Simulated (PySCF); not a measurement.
## Electronic structure of C₅H₁₁ClSi in real space

The calculation's input:

```
{"job": {"kind": "nmr", "xc": "PBE0", "basis": "pcSseg-1"}, "charge": 0, "multiplicity": 1}
Si     2.811951    -0.928283     0.308085
C      1.931035     0.721096    -0.091935
C      0.539675     0.484159    -0.555976
C     -0.551178     0.742717     0.148452
C     -1.947326     0.470069    -0.322873
C     -2.654858    -0.468343     0.645375
Cl    -4.315555    -0.815209     0.088553
H      2.067427    -1.621229     1.359635
H      4.172282    -0.628464     0.756520
H      2.855566    -1.759056    -0.896090
H      2.492473     1.242200    -0.869417
H      1.926041     1.358387     0.793097
H      0.446668     0.047689    -1.542708
H     -0.469173     1.180288     1.135404
H     -1.924969     0.022744    -1.317916
H     -2.508822     1.406834    -0.382007
H     -2.138146    -1.425608     0.715218
H     -2.741851    -0.023674     1.636978
```

Run with:

```sh
OMP_NUM_THREADS=1 python probes_run.py task.json out
```

Geometry: GFN2-xTB.

Level of theory: PBE0/pcSseg-1, SCF density, gas phase, non-relativistic (PySCF 2.14.0).

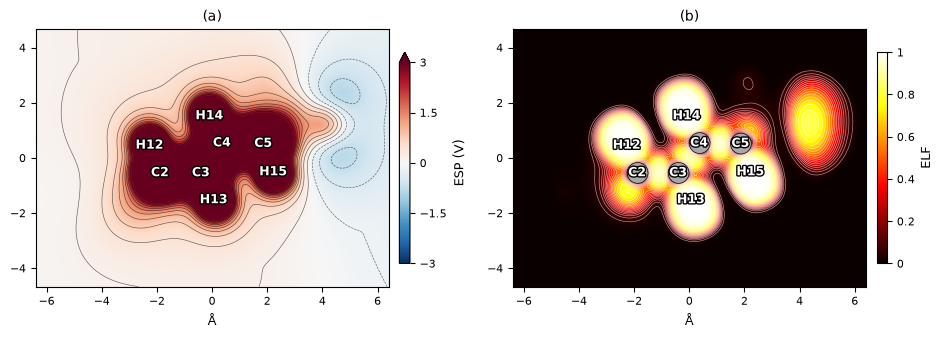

Figure 1. (a) molecular electrostatic potential; (b) ELF on the plane of atoms C5, C4 and H14. Grey discs cover the atomic cores in the ELF map.

Question: What do the fields say about this system?

Answer: The section cuts through C and H sites. C–C (1.32 Å): the ELF peaks at about 0.90 between the atoms (a short, multiple covalent bond). C–H (1.08 Å): the ELF climbs to about 1 towards the hydrogen, as it does in any bond to H (an ordinary covalent bond to hydrogen). C–C (1.49 Å): the ELF peaks at about 0.95 between the atoms (a shared electron pair). The ELF also peaks beside Cl7, away from the bonds: lone-pair regions. In this plane, outside the dense part of the molecule, the potential is most negative (−0.8 V) near Cl7, which lies off the plane.

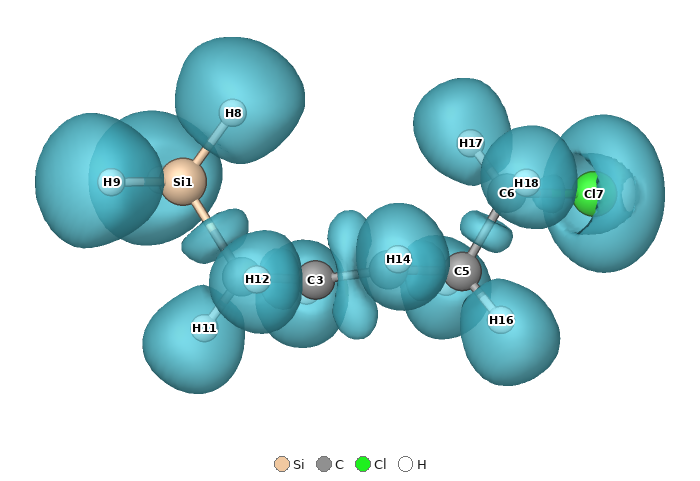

Figure 2. Isosurface of the ELF at 0.8 (cyan), seen at a tilt. Core shells and regions of very low density are left out.

Question: Describe the localisation domains.

Answer: The ELF exceeds this value in four regions between bonded C–C atoms (shared pairs), one region between bonded C–Cl atoms (shared pairs), one region between bonded C–Si atoms (shared pairs), eleven regions around hydrogen nuclei and one ring or bowl of non-bonding electrons around Cl.


 C–Cl (1.79 Å): the ELF peaks at about 0.90 between the atoms (a covalent bond).

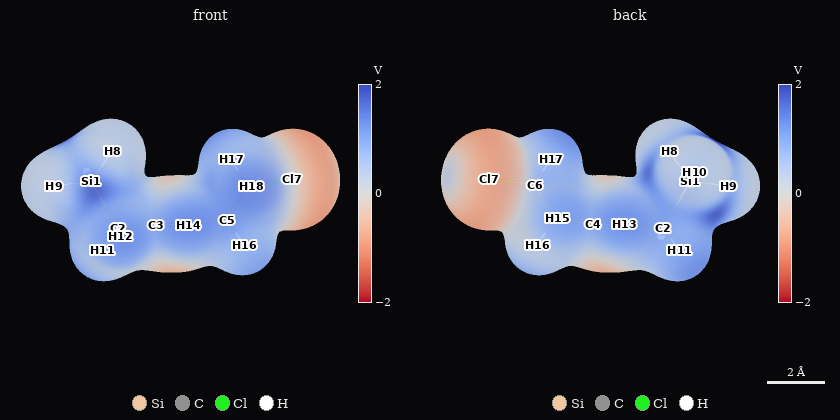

Figure 3. The molecular electrostatic potential painted on the density surface at 0.004 e/bohr³, seen from the front and from behind; red is negative and blue positive.

Question: Describe the electrostatic potential map.

Answer: The most negative region (about −0.8 V) lies over Cl7, the most positive (about +1.7 V) over Si1. Cl7 shows a σ-hole: about +0.3 V at the tip opposite its bond, against about −0.7 V on its flanks.

The PBE0/pcSseg-1 NMR shielding run behind this (18 atoms in its input) took 29 s of wall time on one thread of Arm Neoverse V2, with a peak memory of 0.83 GiB. The host was shared with other jobs, which can slow a run.
